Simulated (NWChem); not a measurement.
## Run report: BBrF₂, energy and gradient calculation

System: BBrF₂, SMILES FB(F)Br.
Method: PBE/aug-cc-pVDZ, RKS (NWChem 7.3.0).

The geometry comes from this level: PBE0-D4/def2-TZVP.

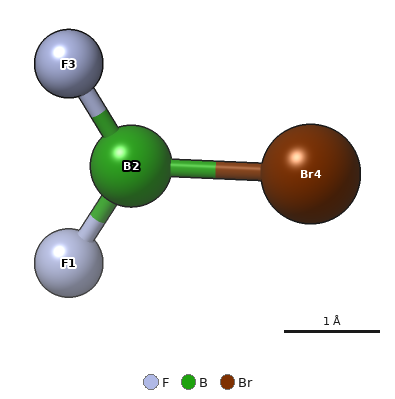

Figure 1. The structure as given in the input (ball-and-stick view, seen at a tilt; atoms are numbered from 1 in the order of the input). Bond lengths as drawn: B–Br 1.90 Å and B–F 1.31 Å.

**Input**
```python
from ase import Atoms
from ase.calculators.nwchem import NWChem

mol = Atoms(['F', 'B', 'F', 'Br'], positions=[
    [-0.215650, -1.366490, -0.109870],
    [-0.127940, -0.063330, -0.022770],
    [-1.212420, 0.659630, -0.144250],
    [1.556010, 0.770190, 0.276890],
])

calc = NWChem(
    label='mymol',
    theory='dft',
    memory='2200 mb',
    basis='aug-cc-pVDZ',
    basispar='spherical bse',
    dft={'xc': 'xpbe96 cpbe96', 'mult': '1', 'grid': 'fine', 'convergence': 'energy 1e-08', 'iterations': '100', 'mulliken': None},
)
mol.calc = calc

forces = mol.get_forces()
print(f"energy = {mol.get_potential_energy():.6f} eV")
print("forces (eV/A):")
for s, f in zip(mol.symbols, forces):
    print(f"{s:2s} {f[0]:10.5f} {f[1]:10.5f} {f[2]:10.5f}")
print("dipole (e A):", mol.get_dipole_moment().round(4))
```

**File mymol.nwi**
```
title "mymol"

permanent_dir mymol

scratch_dir mymol

start mymol

geometry units angstrom nocenter noautosym noautoz
  F  -2.1565000000000001e-01 -1.3664900000000000e+00 -1.0987000000000000e-01
  B  -1.2794000000000000e-01 -6.3329999999999997e-02 -2.2769999999999999e-02
  F  -1.2124200000000001e+00 6.5963000000000005e-01 -1.4424999999999999e-01
  Br 1.5560099999999999e+00 7.7019000000000004e-01 2.7689000000000002e-01
end

memory 2200 mb

basis spherical bse noprint
   * library aug-cc-pVDZ
end

dft
  xc xpbe96 cpbe96
  mult 1
  grid fine
  convergence energy 1e-08
  iterations 100
  mulliken
end

task dft gradient
```

Command:
```bash
export ASE_NWCHEM_COMMAND="nwchem PREFIX.nwi > PREFIX.nwo"
python run.py
```

**What the program printed**
```
energy = -76143.677263 eV
forces (eV/A):
F    -0.06777   -1.43195   -0.09143
B     0.95743    0.47421    0.17041
F    -1.17397    0.81705   -0.12958
Br    0.28431    0.14074    0.05060
dipole (e A): [0.0383 0.0189 0.0068]
```

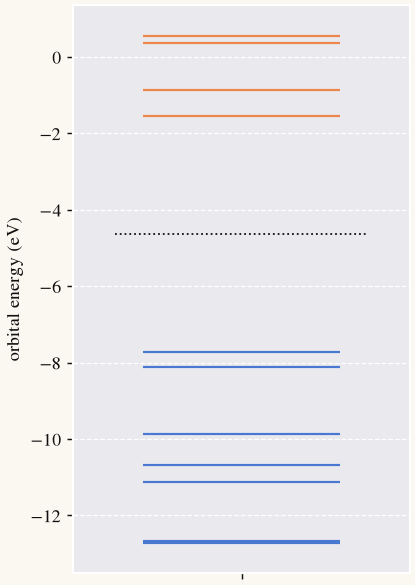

Figure 2. Orbital energies near the frontier; the dotted line parts filled from empty levels, and levels within 0.02 eV of each other stand side by side. Highest filled −7.73 eV, lowest empty −1.56 eV, 6.17 eV apart.

**Results in brief**

- outcome: converged
- total energy: −2798.228550 hartree
- basis functions: 105
- largest force: 1.436 eV/Å
- HOMO: −7.73 eV
- LUMO: −1.56 eV
- dipole moment: 0.21 D
- hardware: 1 thread of Intel Xeon (Granite Rapids), 12 GiB of memory available, shared host
- wall time: 70 s
- peak memory: 0.12 GiB
